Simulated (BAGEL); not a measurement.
# A workflow on singlet SiH2SF+

We compute a single-point energy (singlet SiH2SF+, HF/def2-SVP), then the energy (doublet SiH2SF, NEVPT2(3,3)/def2-SVP) of FH2SSi. 

The calculation is run with BAGEL 1.2.2.

3 further runs of the same task are left out: 3 set aside as unsound or not needed.

## (1) Starting point

SiH2SF+: 5 atoms, total charge +1, spin state singlet. SMILES of the parent species: `F[SiH]S`. One bond was lengthened or shortened from a relaxed shape. That shape belongs to the parent species and isn't relaxed for this state.

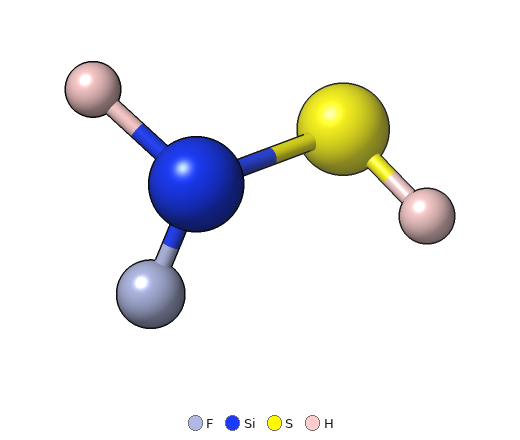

The structure, seen from a chosen angle (fluorine light blue, silicon blue, sulfur yellow, hydrogen pink).

## (2) The energy at HF/def2-SVP (density fitting with AutoAux) (run 1)

The input, calc.json:

```json
{ "bagel": [

{
  "title": "molecule",
  "basis": "svp",
  "df_basis": "def2-svp-autoaux.json",
  "angstrom": true,
  "geometry": [
    { "atom": "F", "xyz": [      -1.119733,      -0.455368,       0.846730 ] },
    { "atom": "Si", "xyz": [      -0.629400,      -0.168000,      -0.303300 ] },
    { "atom": "S", "xyz": [       1.400700,       0.438500,      -0.191800 ] },
    { "atom": "H", "xyz": [      -0.621800,      -1.416500,      -1.115500 ] },
    { "atom": "H", "xyz": [       1.142700,       1.599500,       0.435000 ] }
  ]
},

{ "title": "hf", "charge": 1 },

{ "title": "print", "file": "orbitals.molden", "orbitals": true }

]}
```

The basis set def2-SVP is read from a file made from the Basis Set Exchange's data (not shown).

Run with:

```sh
$ BAGEL_NUM_THREADS=1 BAGEL calc.json > calc.out
```

Standard output:

```text
* using 1 threads per process

  ===============================================================
  ===============================================================

  *** Geometry ***

  { "atom" : "F", "xyz" : [     -2.115989,     -0.860521,      1.600088 ] },
  { "atom" : "Si", "xyz" : [     -1.189394,     -0.317474,     -0.573154 ] },
  { "atom" : "S", "xyz" : [      2.646939,      0.828645,     -0.362449 ] },
  { "atom" : "H", "xyz" : [     -1.175032,     -2.676797,     -2.107989 ] },
  { "atom" : "H", "xyz" : [      2.159390,      3.022617,      0.822031 ] },

  Number of auxiliary basis functions:      459

  Since a DF basis is specified, we compute 2- and 3-index integrals:
    o Being stored without compression. Storage requirement is 0.013 GB

  Number of basis functions:       60
  Number of electrons      :       41

    * METHOD: MOLECULE                             0.14

  *** RHF ***

  === Nuclear Repulsion ===
   155.2505019211

      * DIIS with orbital gradients will be used.

  === RHF iteration (svp) ===
      0       -786.23765929          0.02091004           0.03
      1       -786.34250109          0.01162958           0.03
      2       -786.37645116          0.00137872           0.03
      3       -786.37749300          0.00045906           0.03
      4       -786.37762720          0.00016827           0.03
      5       -786.37765531          0.00005476           0.03
      6       -786.37765965          0.00002426           0.03
      7       -786.37766050          0.00000813           0.03
      8       -786.37766061          0.00000338           0.03
      9       -786.37766064          0.00000134           0.03
     10       -786.37766064          0.00000068           0.03
     11       -786.37766064          0.00000028           0.03
     12       -786.37766064          0.00000010           0.03
     13       -786.37766064          0.00000005           0.03
     14       -786.37766064          0.00000002           0.03
     15       -786.37766064          0.00000001           0.03
     16       -786.37766064          0.00000000           0.03
    * SCF iteration converged.

    * Permanent dipole moment:
           (    1.160494,    -0.591036,     0.563354) a.u.

    * METHOD: HF                                   0.63

    * METHOD: PRINT                                0.01

  ===============================================================
```

It took 0.9 s on 1 thread of Arm Neoverse V1, shared host.

## (3) Doublet neutral SiH2SF: a single-point energy at NEVPT2(3,3)/def2-SVP (density fitting with AutoAux, 2 states averaged) (run 2)

The input, calc.json:

```json
{ "bagel" : [

{
  "title" : "molecule",
  "basis" : "svp",
  "df_basis" : "def2-svp-autoaux.json",
  "angstrom" : true,
  "geometry" : [
    { "atom" : "F", "xyz" : [      -1.119733,      -0.455368,       0.846730 ] },
    { "atom" : "Si", "xyz" : [      -0.629400,      -0.168000,      -0.303300 ] },
    { "atom" : "S", "xyz" : [       1.400700,       0.438500,      -0.191800 ] },
    { "atom" : "H", "xyz" : [      -0.621800,      -1.416500,      -1.115500 ] },
    { "atom" : "H", "xyz" : [       1.142700,       1.599500,       0.435000 ] }
  ]
},

{ "title" : "hf", "charge" : 1 },

{
  "title" : "casscf",
  "nstate" : 2,
  "nact" : 3,
  "nclosed" : 19,
  "nspin" : 1,
  "active" : [12, 21, 22],
  "thresh" : 1.0e-6,
  "maxiter" : 200,
  "fci_algorithm" : "kh",
  "natocc" : true
},

{
  "title" : "nevpt2",
  "nstate" : 2,
  "nact" : 3,
  "nclosed" : 19,
  "nspin" : 1,
  "active" : [12, 21, 22],
  "thresh" : 1.0e-6,
  "maxiter" : 200,
  "fci_algorithm" : "kh",
  "natocc" : true,
  "ncore" : 11
}

]}
```

The basis set def2-SVP is read from a file made from the Basis Set Exchange's data (not shown).

Run with:

```sh
$ BAGEL_NUM_THREADS=1 BAGEL calc.json > calc.out
```

Standard output:

```text
* using 1 threads per process

  ===============================================================
  ===============================================================

  *** Geometry ***

  { "atom" : "F", "xyz" : [     -2.115989,     -0.860521,      1.600088 ] },
  { "atom" : "Si", "xyz" : [     -1.189394,     -0.317474,     -0.573154 ] },
  { "atom" : "S", "xyz" : [      2.646939,      0.828645,     -0.362449 ] },
  { "atom" : "H", "xyz" : [     -1.175032,     -2.676797,     -2.107989 ] },
  { "atom" : "H", "xyz" : [      2.159390,      3.022617,      0.822031 ] },

  Number of auxiliary basis functions:      459

  Since a DF basis is specified, we compute 2- and 3-index integrals:
    o Being stored without compression. Storage requirement is 0.013 GB

  Number of basis functions:       60
  Number of electrons      :       41

    * METHOD: MOLECULE                             0.14

  *** RHF ***

  === Nuclear Repulsion ===
   155.2505019211

      * DIIS with orbital gradients will be used.

  === RHF iteration (svp) ===
      0       -786.23765929          0.02091004           0.03
      1       -786.34250109          0.01162958           0.03
      2       -786.37645116          0.00137872           0.03
      3       -786.37749300          0.00045906           0.03
      4       -786.37762720          0.00016827           0.03
      5       -786.37765531          0.00005476           0.03
      6       -786.37765965          0.00002426           0.03
      7       -786.37766050          0.00000813           0.03
      8       -786.37766061          0.00000338           0.03
      9       -786.37766064          0.00000134           0.03
     10       -786.37766064          0.00000068           0.03
     11       -786.37766064          0.00000028           0.03
     12       -786.37766064          0.00000010           0.03
     13       -786.37766064          0.00000005           0.03
     14       -786.37766064          0.00000002           0.03
     15       -786.37766064          0.00000001           0.03
     16       -786.37766064          0.00000000           0.03
    * SCF iteration converged.

    * Permanent dipole moment:
           (    1.160494,    -0.591036,     0.563354) a.u.

    * METHOD: HF                                   0.63

  ---------------------------
      CASSCF calculation
  ---------------------------

    ==== Active orbitals : =====
         Orbital 12
         Orbital 21
         Orbital 22
    ============================

    * nstate   :      2
    * nclosed  :     19
    * nact     :      3
    * nvirt    :     38
  === CASSCF iteration (svp) ===

    * Using the second-order algorithm

      0  0      -786.64037705     1.33e-02      0.02
      0  1      -786.43505313     0.00e+00      0.02

      1  0      -786.66729435     4.91e-04      0.21
      1  1      -786.44867439     0.00e+00      0.21

      2  0      -786.66885651     2.79e-04      0.19
      2  1      -786.45019975     0.00e+00      0.19

      3  0      -786.67114910     3.88e-04      0.17
      3  1      -786.45527028     0.00e+00      0.17

      4  0      -786.67134478     1.23e-04      0.19
      4  1      -786.45592540     0.00e+00      0.19

      5  0      -786.67133069     2.92e-05      0.20
      5  1      -786.45595601     0.00e+00      0.20

      6  0      -786.67132580     7.90e-06      0.19
      6  1      -786.45596163     0.00e+00      0.19

      7  0      -786.67132436     2.10e-06      0.19
      7  1      -786.45596311     0.00e+00      0.19

      8  0      -786.67132397     5.52e-07      0.16
      8  1      -786.45596350     0.00e+00      0.16

    * Second-order optimization converged. *

     guess   0:   closed 1..                  open .1.
     guess   1:   closed 1..                  open ..1

  === FCI iteration ===

      0  0      -786.66696918     1.68e-02      0.00
      0  1      -786.44856839     2.00e-02      0.00

      1  0      -786.67131717     7.15e-04      0.00
      1  1      -786.45590652     1.52e-03      0.00

      2  0      -786.67132395     4.41e-05      0.00
      2  1      -786.45596241     2.44e-04      0.00

      3  0 *    -786.67132397     1.27e-15      0.00
      3  1 *    -786.45596350     1.79e-15      0.00

     * ci vector, state   0, <S^2> = 0.7500
       2a.     0.9836902200
       2.a     0.1526001926
       a2.    -0.0837311464

     * ci vector, state   1, <S^2> = 0.7500
       2.a    -0.9783598597
       2a.     0.1563049868
       .2a     0.0834942224
       baa    -0.0793551393
       aab     0.0683527380

    * METHOD: CASSCF                               1.60

    * freezing 11 orbitals

  === DF-NEVPT2 calculation ===

    * 3-index integral transformation done
    * assembly done

      NEVPT2 state 0 correlation energy:   -0.3852941859      0.06

          (+0)     -0.2854995519
          (+0)'    -0.0112377854
          (+1)     -0.0177345277
          (+1)'    -0.0005295871
          (+2)     -0.0006796640
          (-1)     -0.0574561941
          (-1)'    -0.0040853151
          (-2)     -0.0080715608

      NEVPT2 state 0 total energy:       -787.0566181548

    * METHOD: NEVPT2                               0.12

  ===============================================================
```

Run time: 2.6 s. Hardware: 1 thread of Arm Neoverse V1, shared host; peak memory 0.14 GiB.

## (4) Results

```
                                quantity          value
        run 1, HF/def2-SVP: total energy  -786.37766 Eh
         run 1, HF/def2-SVP: HOMO energy      -16.78 eV
         run 1, HF/def2-SVP: LUMO energy       -7.15 eV
       run 1, HF/def2-SVP: HOMO–LUMO gap        9.64 eV
doublet neutral SiH2SF: energy of root 0  -787.05662 Eh
```
